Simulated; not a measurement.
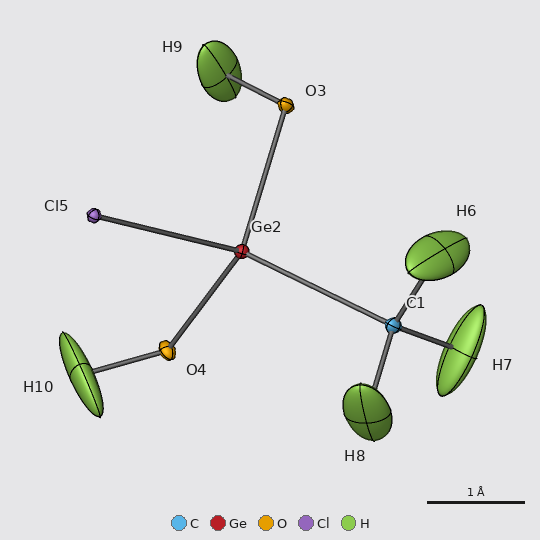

Displacement ellipsoids at the 50 % level, from the internal vibrations of the free molecule (harmonic, no overall translation or rotation; no half-axis is drawn under 0.075 Å). Vibrations computed with RKS PBE0-D4/def2-TZVP. Temperature: 100 K.

Question. Which atom has the largest mean-square displacement?

Answer. H6, with U_eq = 0.0495 Å².

Question. Does H10 move more along its bond or across it?

Answer. Across it: the root-mean-square amplitude is 0.084 Å along the bond and up to 0.338 Å across, since bending and torsion are softer than stretching.

List U_eq and the three principal root-mean-square amplitudes for each kind of atom.

```csv
atom,U_eq (Å²),rms amplitudes (Å)
C1,0.0036,"0.044, 0.055, 0.077"
Ge2,0.00041,"0.019, 0.020, 0.021"
O3,0.0029,"0.039, 0.052, 0.068"
O4,0.0036,"0.039, 0.059, 0.075"
Cl5,0.0011,"0.029, 0.032, 0.036"
H6,0.0495,"0.088, 0.158, 0.340"
H7,0.0488,"0.095, 0.164, 0.332"
H8,0.0473,"0.087, 0.158, 0.331"
H9,0.0428,"0.078, 0.151, 0.315"
H10,0.0484,"0.080, 0.157, 0.338"
```

Timing: the PBE0-D4/def2-TZVP vibrational analysis behind this (10 atoms in its input) took 3.1 min (wall time) on 4 threads (processor not recorded). The program was a development build.
